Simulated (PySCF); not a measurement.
# CH3O (hydroxymethyl radical): levels of theory compared

Aim: a comparison of 6 runs (U-wB97X/def2-TZVPP, UBHLYP/def2-TZVPP, UBLYP/def2-TZVPP, UCAM-B3LYP/def2-TZVPP, UM06-2X/def2-TZVPP, USVWN5/def2-TZVPP) of CH3O (hydroxymethyl radical). The job is set up through a Python script.

Program for the calculation: PySCF 2.14.0.

## (1) The structure to begin with

CH3O: 5 atoms, total charge 0, spin state doublet. As SMILES, `[CH2]O`. The coordinates come from a PBE0-D4/def2-TZVP relaxation. This is one conformer, not always the lowest.

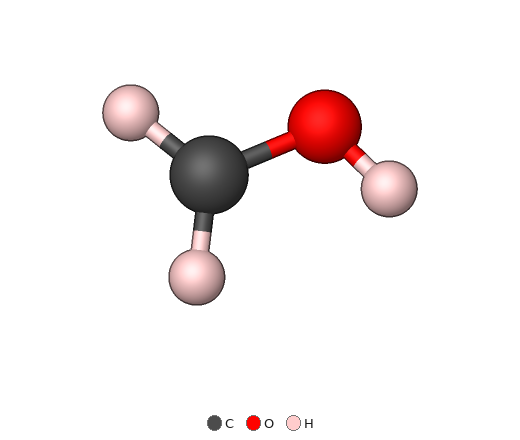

Viewed from a chosen angle; carbon dark grey, oxygen red, hydrogen pink.

## (2) A single-point energy at U-wB97X/def2-TZVPP (run 1)

Input file job.py:

```python
from pyscf import gto, dft

molecule = gto.Mole()
molecule.atom = [
    ('C', (-0.327200, -0.313600, 0.020200)),
    ('O', (0.269400, 0.900700, 0.120200)),
    ('H', (-1.375200, -0.266500, -0.236200)),
    ('H', (0.274300, -1.179600, -0.230000)),
    ('H', (1.208500, 0.785300, 0.284400)),
]
molecule.spin = 1
molecule.charge = 0
molecule.basis = 'def2-tzvpp'
molecule.verbose = 3
molecule.max_memory = 1860
molecule.build()

ks = dft.UKS(molecule, xc='wb97x')
ks.grids.level = 5
ks.conv_tol = 1e-10
ks.kernel()
if not ks.converged:
    ks = ks.newton().run(ks.mo_coeff, ks.mo_occ)

e_final = ks.e_tot
print('E(%s) = %.9f' % ('WB97X', e_final))
```

Launch:

```console
$ OMP_NUM_THREADS=1 python job.py
```

The program printed:

```text
converged SCF energy = -115.078977543892  <S^2> = 0.75451621  2S+1 = 2.0045111
E(WB97X) = -115.078977544
```

Run time: 20 s. Hardware: 1 thread of Intel Xeon 6975P-C (Granite Rapids), shared host; peak memory 0.53 GiB.

## (3) A single-point energy at UBHLYP/def2-TZVPP (run 2)

Input file calc.py:

```python
from pyscf import gto, dft

system = gto.Mole()
system.atom = [
    ('C', (-0.327200, -0.313600, 0.020200)),
    ('O', (0.269400, 0.900700, 0.120200)),
    ('H', (-1.375200, -0.266500, -0.236200)),
    ('H', (0.274300, -1.179600, -0.230000)),
    ('H', (1.208500, 0.785300, 0.284400)),
]
system.spin = 1
system.charge = 0
system.max_memory = 1860
system.verbose = 3
system.basis = 'def2-tzvpp'
system.build()

mf = dft.UKS(system, xc='bhandhlyp')
mf.grids.level = 5
mf.conv_tol = 1e-10
mf.kernel()
if not mf.converged:
    mf = mf.newton().run(mf.mo_coeff, mf.mo_occ)

e_final = mf.e_tot
print('Final energy', e_final)
```

Launch:

```console
$ OMP_NUM_THREADS=1 python calc.py
```

The program printed:

```text
converged SCF energy = -115.049044237407  <S^2> = 0.75573224  2S+1 = 2.0057241
Final energy -115.04904423740703
```

Wall time 13 s (1 thread of Intel Xeon 6975P-C (Granite Rapids), shared host); peak memory 0.52 GiB.

## (4) The energy at UBLYP/def2-TZVPP (run 3)

Input file job.py:

```python
from pyscf import gto, dft

mol = gto.Mole()
mol.atom = [
    ('C', (-0.327200, -0.313600, 0.020200)),
    ('O', (0.269400, 0.900700, 0.120200)),
    ('H', (-1.375200, -0.266500, -0.236200)),
    ('H', (0.274300, -1.179600, -0.230000)),
    ('H', (1.208500, 0.785300, 0.284400)),
]
mol.spin = 1
mol.verbose = 3
mol.basis = 'def2-tzvpp'
mol.max_memory = 1860
mol.build()

mf = dft.UKS(mol)
mf.xc = 'blyp'
mf.grids.level = 5
mf.conv_tol = 1e-10
mf.kernel()
if not mf.converged:
    mf = mf.newton().run(mf.mo_coeff, mf.mo_occ)

e_tot = mf.e_tot
print(f'total energy: {e_tot:.8f} hartree')
```

Launch:

```console
$ OMP_NUM_THREADS=1 python job.py
```

The program printed:

```text
WARN: HOMO -0.168290676469407 >= LUMO -0.168290676469411

converged SCF energy = -115.080308420734  <S^2> = 0.75277552  2S+1 = 2.0027736
total energy: -115.08030842 hartree
```

Run time: 12 s. Hardware: 1 thread of Intel Xeon 6975P-C (Granite Rapids), shared host; peak memory 0.52 GiB.

Runs 4 to 5 aren't shown in full; the table further down has their settings and results.

## (5) A single-point energy at USVWN5/def2-TZVPP (run 6)

Input file calc.py:

```python
# [CH2]O
from pyscf import gto, dft

mol = gto.M(
    atom='''
C     -0.618318    -0.592618     0.038172
O      0.509092     1.702076     0.227145
H     -2.598751    -0.503612    -0.446353
H      0.518352    -2.229121    -0.434637
H      2.283734     1.484002     0.537438
''',
    spin=1,
    max_memory=1860,
    verbose=4,
    unit='bohr',
    basis='def2-tzvpp',
)

calc0 = dft.UKS(mol, xc='svwn')
calc0.conv_tol = 1e-10
calc0.grids.level = 5
calc0.kernel()
if not calc0.converged:
    calc0 = calc0.newton().run(calc0.mo_coeff, calc0.mo_occ)

etot = calc0.e_tot
print('Final energy', etot)
```

Launch:

```console
$ OMP_NUM_THREADS=1 python calc.py
```

The program printed:

```text
PySCF version 2.14.0

[... 97 lines left out ...]
converged SCF energy = -114.188208132334  <S^2> = 0.75185811  2S+1 = 2.0018573
Final energy -114.1882081323337
```

It took 7.2 s on 1 thread of Intel Xeon 6975P-C (Granite Rapids), shared host; peak memory 0.36 GiB.

## (6) Overview of the runs

| run | level | energy (Eh) | dipole moment (D) | HOMO energy (eV) | LUMO energy (eV) | wall time |
| --- | --- | --- | --- | --- | --- | --- |
| 1 | U-wB97X/def2-TZVPP | -115.078978 | 1.52 | -7.59 | 1.53 | 20 s |
| 2 | UBHLYP/def2-TZVPP | -115.049044 | 1.54 | -6.59 | 0.60 | 13 s |
| 3 | UBLYP/def2-TZVPP | -115.080308 | 1.47 | -3.56 | -1.80 | 12 s |
| 4 | UCAM-B3LYP/def2-TZVPP | -115.065120 | 1.52 | -6.63 | 0.51 | 19 s |
| 5 | UM06-2X/def2-TZVPP | -115.056200 | 1.52 | -6.41 | 0.21 | 26 s |
| 6 | USVWN5/def2-TZVPP | -114.188208 | 1.52 | -3.69 | -2.29 | 7.2 s |

## (7) Results

| quantity | value |
| --- | --- |
| run 6: total energy | -114.18821 Eh |
| run 6: dipole moment | 1.52 D |
| run 6: HOMO energy (highest over α and β) | -3.69 eV |
| run 6: LUMO energy (lowest over α and β) | -2.29 eV |
| run 6: ⟨S²⟩ | 0.752 |

What this shows: The dipole moment (its size) runs from 1.47 D (UBLYP/def2-TZVPP) to 1.54 D (UBHLYP/def2-TZVPP). Totals of different functionals can't be ranked against each other. All runs together took 97 s, the longest 26 s.
